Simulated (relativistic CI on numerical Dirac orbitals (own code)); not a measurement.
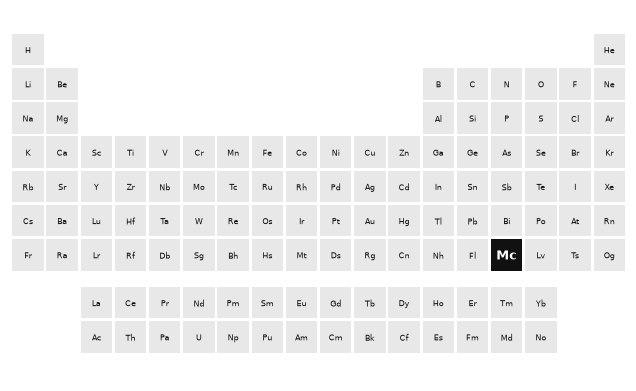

**Figure 1.** The place of moscovium in the periodic table.

Run report: Mc⁺, relativistic CI calculation

- system: Mc⁺.
- method: Dirac-Coulomb-Breit CI, KLI orbitals optimised for each configuration, model QED (radiative potential, 1s self-energy scaled to tabulated hydrogen-like ionisation energies), numerical settings as typed (relativistic CI on numerical Dirac orbitals, in-house)

**Input**
```
atom Mc  Z=115  charge=2  electrons=113
nucleus A=290  rms_radius_fm=6.1036
hamiltonian dirac-coulomb  breit=on  qed=on  c_scale=1
orbitals kli  potential=per-configuration
slater_scale 1
correlation none
mixing on
grid step=0.0125 r_max=196.9
scf mixing=0.4 start=green max_iterations=97 tolerance=2e-08 node_fill=0.05
configurations
  [Rn] 5f14 6d10 7s2 7p2
  [Rn] 5f14 6d10 7s2 7p 7d
  [Rn] 5f14 6d10 7s2 7p 8s
  [Rn] 5f14 6d10 7s 7p3
  [Rn] 5f14 6d10 7s2 7d2
end
```

Launched within a batch (the task file carries these settings):
```bash
python <driver script> task.json out
```

The program writes its results to a structured record and prints no log; tables and figures of this report are taken from that record.

**What the run reported**

| quantity | value |
| --- | --- |
| outcome | refused by the program |
| hardware | 1 CPU thread, shared host |

**Diagnosis**

One thing in this input was made wrong on purpose: charge. The program refused the input; the driver noted: configuration [Rn] 5f14 6d10 7s2 7p2 has 114 electrons, the ion has 113.
